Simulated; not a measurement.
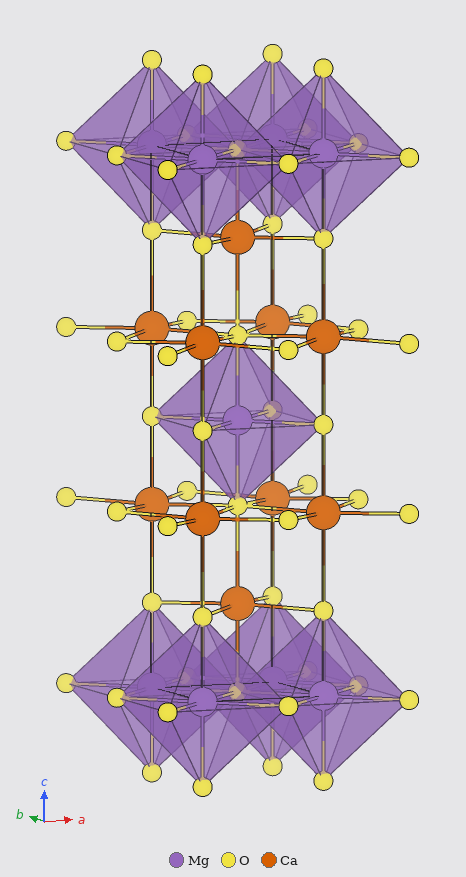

Structure drawing (polyhedral), viewed slightly off an axis. The parallelepiped is the conventional unit cell. Some neighbours outside the box are added.

Ca$_{2}$MgO$_{3}$, space group I4/mmm (No. 139), a = 3.299 Å, b = 3.299 Å, c = 13.762 Å, α = 90.00°, β = 90.00°, γ = 90.00°. The structure comes from a structure type filled with these elements by a generator (whether the compound takes this form wasn't checked). Earlier steps of the study, as a rule a relaxation of our own, may have changed the cell and positions, so they can lie some per cent off the listed ones. It was run through an electronic-structure code as a DFT input.

This one geometry was computed with an electronic-structure code (DFT, plane waves, PAW) at four levels of theory: PBE0, r2SCAN, PBE and HSE06. It was relaxed beforehand with r2SCAN.

Question: Which level gives the highest pressure at this volume, and what does that say about its equilibrium volume?

Answer: Highest: PBE (3.0 GPa), which points to the largest equilibrium volume. Lowest, with the smallest volume: PBE0 (-0.1 GPa), r2SCAN (0.0 GPa) and HSE06 (0.0 GPa). Levels within 0.5 GPa of each other can't be told apart.

Question: How does the band gap change with the level of theory?

Answer: PBE: a gap of 3.97 eV, direct; r2SCAN: a gap of 4.68 eV, indirect; HSE06: a gap of 5.54 eV, direct; PBE0: a gap of 6.27 eV, direct.

Question: Collect the results in a table.

Answer:
| level | cutoff (eV) | k-mesh of the run's cell | gap (eV) | pressure (GPa) |
| --- | --- | --- | --- | --- |
| PBE0 | 420 | 6×6×6 | 6.27 | -0.1 |
| r2SCAN | 500 | 10×10×10 | 4.68 | 0.0 |
| PBE | 420 | 10×10×10 | 3.97 | 3.0 |
| HSE06 | 420 | 6×6×6 | 5.54 | 0.0 |

Gaps are taken on the k-mesh, the band path or extra points of each run.

Wall time of the runs with 6 atoms in the input: PBE band structure, 5.7 s on 2 threads; r2SCAN single point, 14 s on 2 threads; HSE06 single point, 38 s on one NVIDIA H100 GPU, with 2 threads; PBE0 single point, 49 s on one NVIDIA H100 GPU, with 2 threads. They ran on 2 threads of AMD EPYC 7R13 (Zen 3), plus one NVIDIA H100 GPU for 2 of the runs. This isn't a like-for-like benchmark. The hosts were shared, and the program was a development build.
